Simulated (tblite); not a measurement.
# Molecular dynamics of C5H6ClFO (part 1 of 3)

- system: C5H6ClFO
- method: GFN2-xTB Langevin dynamics, gas phase (tblite 0.8.0)

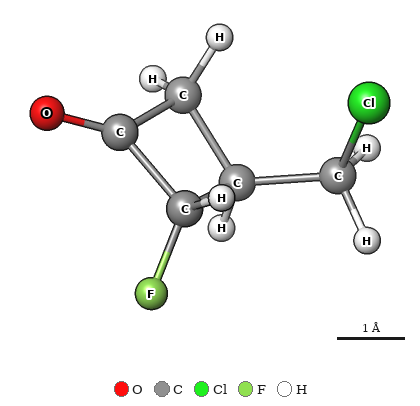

*The input geometry (ball-and-stick view, seen at a tilt).*

## Input file
```
{"job": {"kind": "md", "xc": "GFN2-xTB", "basis": "xTB", "temperature": 300, "steps": 2000, "every": 50}, "charge": 0, "multiplicity": 1}
O     -2.643043     0.951129     0.793759
C     -1.568741     0.575228     0.446221
C     -0.309936     1.255367    -0.049936
C      0.190976    -0.112207    -0.559642
C      1.614007    -0.517700    -0.230588
Cl     1.947000    -0.364890     1.519629
C     -0.939580    -0.805410     0.230353
F     -1.667232    -1.741764    -0.448264
H      0.288669     1.650961     0.769682
H     -0.462287     2.038458    -0.788715
H      0.032246    -0.232612    -1.633218
H      1.792534    -1.559711    -0.496429
H      2.329370     0.125648    -0.742720
H     -0.604658    -1.262971     1.167701
```

The first line tells a small driver script what to run in tblite; the rest is the geometry in Å.

Launched with:
```bash
OMP_NUM_THREADS=1 python <driver script> task.json out
```

## What the program printed
```
t/fs     T/K      E/eV
    0.0   232.4   -737.01902
   25.0   144.6   -736.70100
   50.0   245.2   -736.74128
   75.0   213.8   -736.68481
  100.0   224.8   -736.67310
  125.0   180.5   -736.61563
  150.0   237.2   -736.65045
  175.0   202.4   -736.49568
  200.0   295.9   -736.66816
  225.0   267.2   -736.48868
  250.0   298.5   -736.54304
  275.0   217.3   -736.43426
  300.0   208.9   -736.53406
  325.0   282.2   -736.61534
  350.0   291.8   -736.60954
  375.0   341.2   -736.59872
  400.0   340.4   -736.64179
  425.0   266.3   -736.36134
  450.0   361.7   -736.39015
  475.0   390.4   -736.26459
  500.0   456.1   -736.45551
  525.0   329.3   -736.21272
  550.0   400.4   -736.41909
  575.0   355.3   -736.40862
  600.0   453.3   -736.73384
  625.0   287.7   -736.29664
  650.0   352.8   -736.34318
  675.0   310.5   -736.31946
  700.0   280.2   -736.38381
  725.0   352.0   -736.70584
  750.0   329.4   -736.59703
  775.0   292.2   -736.49071
  800.0   373.8   -736.49043
  825.0   328.4   -736.52337
  850.0   368.1   -736.62747
  875.0   202.3   -736.34415
  900.0   322.1   -736.49649
  925.0   281.5   -736.58311
  950.0   231.8   -736.55795
  975.0   347.7   -736.73635
 1000.0   379.1   -736.75621
```

## Trajectory as extended XYZ (Å, eV, eV/Å), 41 frames, from step=0 to step=40
```
14
Properties=species:S:1:pos:R:3:forces:R:3 step=0 time_fs=0.0 energy=-737.01902 temperature=232.4
O    -2.6430    0.9511    0.7938   -0.0011   0.0033   0.0009
C    -1.5687    0.5752    0.4462   -0.0075  -0.0008  -0.0030
C    -0.3099    1.2554   -0.0499   -0.0001  -0.0033  -0.0002
C     0.1910   -0.1122   -0.5596    0.0087   0.0025   0.0017
C     1.6140   -0.5177   -0.2306    0.0060   0.0015   0.0015
Cl    1.9470   -0.3649    1.5196    0.0038   0.0048   0.0066
C    -0.9396   -0.8054    0.2304    0.0057   0.0007  -0.0052
F    -1.6672   -1.7418   -0.4483   -0.0067   0.0017   0.0015
H     0.2887    1.6510    0.7697   -0.0021  -0.0050   0.0006
H    -0.4623    2.0385   -0.7887    0.0012   0.0013   0.0031
H     0.0322   -0.2326   -1.6332   -0.0039  -0.0056   0.0070
H     1.7925   -1.5597   -0.4964    0.0007   0.0021  -0.0025
H     2.3294    0.1256   -0.7427   -0.0005  -0.0018  -0.0081
H    -0.6047   -1.2630    1.1677   -0.0043  -0.0013  -0.0039
14
Properties=species:S:1:pos:R:3:forces:R:3 step=1 time_fs=25.0 energy=-736.70100 temperature=144.6
O    -2.7117    0.9790    0.7709    0.1781   0.0801  -0.0163
C    -1.6287    0.6267    0.4169   -0.8962  -0.7883  -0.2350
C    -0.4003    1.2888   -0.0884   -0.0058  -0.3364  -1.4305
C     0.1976   -0.0886   -0.5386   -1.6893   0.3680  -0.5369
C     1.5890   -0.5188   -0.1986    0.7498   1.4166  -0.0416
Cl    1.9438   -0.4004    1.5541   -0.0615   0.0946  -0.0416
C    -0.9833   -0.7447    0.2619   -0.1730  -1.4110  -0.9474
F    -1.7268   -1.7751   -0.4311    1.0888   1.3896   1.0885
H     0.0416    1.7285    0.7456    1.2378   0.8964   1.1242
H    -0.5718    2.0074   -0.8938    0.1630   0.0222   0.2226
H     0.0676   -0.1698   -1.6582   -0.0010  -0.2103   1.0906
H     1.7531   -1.5329   -0.4667    0.1255  -0.8762  -0.2768
H     2.3259    0.1411   -0.7299   -0.4845  -0.5152   0.4694
H    -0.6472   -1.1406    1.2394   -0.2316  -0.1301  -0.4691
14
Properties=species:S:1:pos:R:3:forces:R:3 step=2 time_fs=50.0 energy=-736.74128 temperature=245.2
O    -2.8142    1.0067    0.6862    0.3406  -0.1853  -0.1879
C    -1.7198    0.6288    0.3977    0.4555   0.4689   0.3344
C    -0.4376    1.3017   -0.0820    0.7790  -0.3871   0.4953
C     0.1079   -0.0906   -0.5553   -1.2434   0.7179   0.8549
C     1.4859   -0.5243   -0.1688    0.2639   0.4284   0.0270
Cl    1.8521   -0.4156    1.6058   -0.1159   0.1626  -0.6934
C    -1.0208   -0.7119    0.3142   -0.1335  -1.1617  -1.1110
F    -1.7304   -1.6859   -0.3880    0.2511   0.0819   0.8047
H     0.1721    1.6573    0.7839   -0.5613   0.0438  -0.7127
H    -0.5332    2.0216   -0.8715   -0.0124   0.5570  -0.0237
H    -0.0371   -0.2071   -1.6399   -0.0387  -0.2160   0.4291
H     1.6415   -1.5329   -0.4619   -0.0066  -1.1477   0.0278
H     2.1845    0.0401   -0.7608    0.6495   0.6200   0.2269
H    -0.5943   -1.1088    1.2616   -0.6279   0.0173  -0.4714
14
Properties=species:S:1:pos:R:3:forces:R:3 step=3 time_fs=75.0 energy=-736.68481 temperature=213.8
O    -2.7619    1.1017    0.5973   -0.5302  -0.1450   0.2374
C    -1.6813    0.6416    0.4283    0.3219   1.2874  -0.3555
C    -0.3827    1.3554   -0.0475    0.4254  -2.5182   1.0860
C     0.0824   -0.0946   -0.4831   -0.4132  -0.0003   0.0498
C     1.5176   -0.4776   -0.1122   -0.7402  -0.9335  -1.3207
Cl    1.7011   -0.4455    1.6340    0.4097  -0.0434   0.0985
C    -1.1110   -0.7482    0.3062    1.3247   0.1031   0.4201
F    -1.7937   -1.7413   -0.3252   -0.1961   0.1995  -0.2319
H     0.3155    1.6881    0.7585   -0.8794   0.0536  -0.5780
H    -0.5346    2.0765   -0.8178    0.0059   0.4235  -0.2710
H    -0.1133   -0.3225   -1.5299    0.2235   0.2522  -0.1998
H     1.7748   -1.4662   -0.5711   -0.3652   0.2283   0.8945
H     2.1833    0.1770   -0.6470    0.4425   0.7827   0.3399
H    -0.8045   -1.1851    1.2766   -0.0291   0.3100  -0.1694
14
Properties=species:S:1:pos:R:3:forces:R:3 step=4 time_fs=100.0 energy=-736.67310 temperature=224.8
O    -2.8053    1.1103    0.5120    0.2254  -0.0606   0.0842
C    -1.7016    0.6883    0.3604    0.4009  -0.1999  -0.8269
C    -0.3413    1.2831   -0.0104   -0.2536  -0.1649  -0.1863
C     0.1223   -0.1059   -0.4967   -0.0298   0.1869   0.5881
C     1.5361   -0.5031   -0.0893    0.1663  -0.7833  -0.1937
Cl    1.6135   -0.5083    1.7299    0.3138  -0.2401  -0.6317
C    -1.0597   -0.7221    0.2821    0.4782   2.2657   0.8488
F    -1.7228   -1.7161   -0.2188   -1.3412  -2.0221  -1.3273
H     0.1645    1.4564    0.9323    0.1828   0.6592  -0.0242
H    -0.2916    2.0923   -0.7480   -0.0439  -0.0594   0.5749
H    -0.0787   -0.2377   -1.5408    0.2389  -0.1192  -0.6767
H     1.8486   -1.4884   -0.5335   -0.5308   0.5258   0.8286
H     2.3144    0.1848   -0.4151   -0.2634   0.3703   0.0040
H    -0.7998   -0.9734    1.2881    0.4563  -0.3582   0.9382
14
Properties=species:S:1:pos:R:3:forces:R:3 step=5 time_fs=125.0 energy=-736.61563 temperature=180.5
O    -2.7890    1.0504    0.4387    1.0270  -0.2081  -0.3035
C    -1.6557    0.6739    0.2782   -2.4830  -0.9342   0.9803
C    -0.3644    1.3208    0.0115    0.2978  -1.1122  -1.9835
C     0.1670   -0.0835   -0.4190   -0.3162  -0.1644   0.9206
C     1.4990   -0.5552    0.0743    1.8285   0.1350  -1.5542
Cl    1.6467   -0.5902    1.8013    0.0002   0.1345   0.9129
C    -1.0246   -0.7695    0.3213   -0.9975   1.4367  -1.2961
F    -1.6805   -1.8347   -0.2628    0.3639   0.5548  -0.1007
H     0.0655    1.7632    0.8628    0.6602   0.4501   0.8594
H    -0.3856    1.9740   -0.8523   -0.0136   0.5730   0.1650
H     0.0302   -0.2497   -1.4885    0.2662   0.0749   0.0435
H     1.6231   -1.5722   -0.2929    0.1231  -0.3131   0.0769
H     2.4116    0.0198   -0.3193   -1.3232  -0.3675   0.3656
H    -0.9006   -1.0348    1.3419    0.5668  -0.2595   0.9139
14
Properties=species:S:1:pos:R:3:forces:R:3 step=6 time_fs=150.0 energy=-736.65045 temperature=237.2
O    -2.8572    1.0000    0.3579   -0.8850   0.3826   0.4241
C    -1.7384    0.6332    0.3579    1.5829  -1.7572  -1.2670
C    -0.4081    1.2206   -0.0257    0.4959  -0.1063  -0.7197
C     0.1807   -0.1926   -0.4442   -0.3253   0.7385   1.7159
C     1.5780   -0.6351    0.0837   -0.7356   0.3517   0.1033
Cl    1.7284   -0.6568    1.9185   -0.2333   0.1112  -1.0109
C    -1.0417   -0.7636    0.3357   -0.4567  -0.8213   0.0516
F    -1.6530   -1.8236   -0.2992   -0.1350   0.2034   0.2029
H     0.0335    1.6962    0.8283    0.5954   0.1358   0.2217
H    -0.4863    1.8975   -0.8575    0.0740   0.5455  -0.1923
H     0.1525   -0.3931   -1.5366   -0.1766   0.2101   0.7966
H     1.7176   -1.6692   -0.2506    0.2856   0.2960   0.1455
H     2.3585    0.0586   -0.2663   -0.2723  -0.4397   0.0718
H    -0.8360   -1.1015    1.3759    0.1860   0.1496  -0.5433
14
Properties=species:S:1:pos:R:3:forces:R:3 step=7 time_fs=175.0 energy=-736.49568 temperature=202.4
O    -2.7841    0.8976    0.3300   -0.1170  -0.1200  -0.0556
C    -1.6641    0.4943    0.2750   -0.6639   2.3254   0.1833
C    -0.3206    1.2120   -0.0207   -0.3907  -1.1884   2.3178
C     0.1836   -0.2301   -0.2546    1.6328   0.5921  -0.9627
C     1.5553   -0.5988    0.2216   -0.1281  -2.2504  -0.4479
Cl    1.7488   -0.7807    1.9473    0.0432   0.3639   0.6913
C    -1.0196   -0.8240    0.3747   -1.0025  -2.0327   0.7459
F    -1.6929   -1.7976   -0.3658    0.4507   0.1402   0.3967
H     0.0398    1.6390    0.9879   -0.2987  -0.4310  -1.6040
H    -0.2535    1.8975   -0.8281   -0.0348   0.5684  -0.3318
H     0.2926   -0.4513   -1.3201   -0.6941   0.0802  -0.1899
H     1.7564   -1.6421   -0.1793    0.1581   1.0615   0.2360
H     2.2033    0.1211   -0.2060    1.1099   0.5272  -0.0249
H    -0.8932   -1.2349    1.4230   -0.0649   0.3638  -0.9543
14
Properties=species:S:1:pos:R:3:forces:R:3 step=8 time_fs=200.0 energy=-736.66816 temperature=295.9
O    -2.8249    0.8155    0.2896   -0.0167   0.5376   0.0294
C    -1.6821    0.5025    0.3020    1.1010  -0.5225   0.0534
C    -0.2915    1.1428    0.0324   -0.5313  -0.4928   1.0347
C     0.2522   -0.2670   -0.2693    0.3472  -0.4478  -0.3320
C     1.6642   -0.7350    0.1512   -0.9393   1.6468   1.5899
Cl    1.7888   -0.9162    1.9919   -0.0898   0.0018  -0.9247
C    -1.0286   -0.8769    0.3350    0.3992  -1.2277  -0.7323
F    -1.6207   -1.8617   -0.4666    0.1500   0.5858   0.3311
H     0.1932    1.5152    0.9440   -0.3640   0.1898  -0.2220
H    -0.3229    1.8817   -0.7447    0.2617   0.2689  -0.2853
H     0.3016   -0.4656   -1.3264   -0.4380   0.0507  -0.7229
H     1.9298   -1.6747   -0.2862    0.1917  -0.2636  -0.1243
H     2.3213    0.1188   -0.0690    0.1685  -0.6396  -0.1143
H    -0.8234   -1.3986    1.2679   -0.2401   0.3127   0.4192
14
Properties=species:S:1:pos:R:3:forces:R:3 step=9 time_fs=225.0 energy=-736.48868 temperature=267.2
O    -2.7223    0.8297    0.2302   -0.1914  -0.1742  -0.0190
C    -1.6066    0.4027    0.2424   -1.6597   0.0862   0.7111
C    -0.3083    1.0355    0.0918    0.8922   1.6083  -1.8413
C     0.2950   -0.3022   -0.3300   -0.4258  -0.8376   0.2591
C     1.6068   -0.8704    0.1573    0.4970   1.3621   1.0024
Cl    1.8226   -1.0388    1.9410   -0.4102   0.1597   0.1462
C    -1.0077   -0.9717    0.2535    0.8018   0.7395  -2.5406
F    -1.5657   -1.8829   -0.5622   -0.6359  -0.7436  -0.7746
H     0.1029    1.3816    0.9863    0.6414   0.4957   1.5617
H    -0.3545    1.9291   -0.5881    0.3930  -0.8559   0.2128
H     0.3652   -0.4992   -1.3917   -0.3932   0.3821  -0.4783
H     1.6594   -1.8732   -0.1830    0.4807  -0.7243  -0.5894
H     2.4507   -0.2008   -0.0911   -0.3329  -0.5740  -0.3968
H    -0.8256   -1.4702    1.1247    0.3431  -0.9238   2.7468
14
Properties=species:S:1:pos:R:3:forces:R:3 step=10 time_fs=250.0 energy=-736.54304 temperature=298.5
O    -2.7373    0.7153    0.1943    0.5126   0.7738   0.0222
C    -1.5874    0.3999    0.2237   -0.5476  -1.4335   0.2969
C    -0.1912    0.9759    0.2651    0.1012   1.2307  -1.9518
C     0.3220   -0.3792   -0.2917   -0.0076  -0.2045   0.3599
C     1.6781   -0.9827    0.0794   -1.3410  -0.6327   0.7465
Cl    1.8081   -1.0797    1.8589    0.0100   0.1521   0.3948
C    -1.0045   -1.0395    0.1575    0.4830   0.1207   0.0736
F    -1.5167   -2.0321   -0.6388   -0.0691   0.4235  -0.4047
H     0.1510    1.4748    1.1682    0.0227  -0.8057   0.2818
H    -0.0102    1.7689   -0.5212   -0.4653  -0.4717   0.6417
H     0.1890   -0.3797   -1.3697    0.5568   0.2345  -0.3593
H     1.6710   -2.0411   -0.2048    0.3143   0.3104  -0.4185
H     2.5361   -0.4207   -0.2257    0.2367   0.2002  -0.5059
H    -0.9788   -1.5166    1.1220    0.1932   0.1022   0.8227
14
Properties=species:S:1:pos:R:3:forces:R:3 step=11 time_fs=275.0 energy=-736.43426 temperature=217.3
O    -2.6987    0.7881    0.1030    0.8439  -0.9991   0.1078
C    -1.6221    0.2658    0.2065    0.6136   0.6536   0.1517
C    -0.2036    0.8212    0.2973    0.1810  -0.0747   2.6292
C     0.2950   -0.4527   -0.3777    0.7928   0.8131  -0.7271
C     1.6160   -1.0381    0.0747    0.3724  -0.6949  -0.8194
Cl    1.7864   -1.1393    1.8281   -0.2453   0.0052   0.4693
C    -0.9141   -1.1251    0.1137   -2.7670  -0.6929   2.0186
F    -1.5144   -2.0223   -0.6622   -0.5958  -1.1571  -1.3774
H     0.0823    0.7530    1.4243   -0.4229  -0.0018  -1.4366
H     0.0862    1.8114    0.0470    0.0165   0.6652  -0.8100
H     0.1561   -0.3262   -1.4804    0.7577  -0.3062   0.6137
H     1.7380   -2.0937   -0.2943   -0.0339   0.9911   0.0923
H     2.4341   -0.3919   -0.2291    0.1758  -0.1293  -0.3361
H    -0.8680   -1.6710    1.1079    0.3111   0.9276  -0.5759
14
Properties=species:S:1:pos:R:3:forces:R:3 step=12 time_fs=300.0 energy=-736.53406 temperature=208.9
O    -2.5880    0.7362    0.0437   -0.9560   0.6313   0.2571
C    -1.5251    0.2574    0.2596   -0.5744   1.4276  -0.7751
C    -0.1285    0.8765    0.2827   -0.2363  -0.2366   0.4334
C     0.3080   -0.4728   -0.3301   -0.4120  -0.0463  -1.8165
C     1.6161   -1.1434    0.0515   -0.1674   0.8150  -0.1385
Cl    1.7540   -1.1418    1.8288    0.1087  -0.1691   0.0098
C    -1.0480   -1.1151    0.0961    1.0281  -2.6084   1.3761
F    -1.6380   -2.0995   -0.7144    0.3228   1.2484   0.0224
H     0.2683    1.0803    1.2672    0.0222  -0.3622   0.4289
H     0.0028    1.8354   -0.2423   -0.1781  -0.6402  -0.2989
H     0.2000   -0.3098   -1.4589    0.5624  -0.5890   1.1468
H     1.6756   -2.1581   -0.3183   -0.0803  -0.2315   0.0541
H     2.4514   -0.5561   -0.3475   -0.0441  -0.1166   0.1398
H    -1.0705   -1.6796    1.0970    0.6045   0.8775  -0.8394
14
Properties=species:S:1:pos:R:3:forces:R:3 step=13 time_fs=325.0 energy=-736.61534 temperature=282.2
O    -2.6157    0.7941    0.0501    1.1362  -0.6568   0.2450
C    -1.5404    0.2758    0.1941    0.3673   0.7672   0.2502
C    -0.0767    0.7586    0.1492   -0.6905   2.8276   0.0788
C     0.3376   -0.5857   -0.3626    0.2716  -0.2573  -0.7836
C     1.6450   -1.2578    0.0938   -1.2155   0.0942  -0.7754
Cl    1.7648   -1.1877    1.8216    0.3538   0.2996   1.0127
C    -0.9794   -1.1311    0.2062   -0.9320  -1.4786  -1.4735
F    -1.6785   -1.9942   -0.6662    0.4814   0.2707   0.6866
H     0.3116    1.0403    1.1082    0.0680  -0.3183   0.8973
H     0.1092    1.7074   -0.4204   -0.1506  -0.9456  -0.1636
H     0.3104   -0.4631   -1.4616    0.0452  -0.8131   0.2932
H     1.6007   -2.3167   -0.1243    0.0342  -0.2697  -0.4172
H     2.4756   -0.7978   -0.4173    0.4395   0.1868   0.1583
H    -0.8506   -1.6780    1.1461   -0.2086   0.2932  -0.0088
```

Timing: the tblite run behind this (14 atoms in its input) took 40 s of wall time on one thread of Intel Xeon at 2.5 GHz, with a peak memory of 0.18 GiB. The host was shared with other jobs.
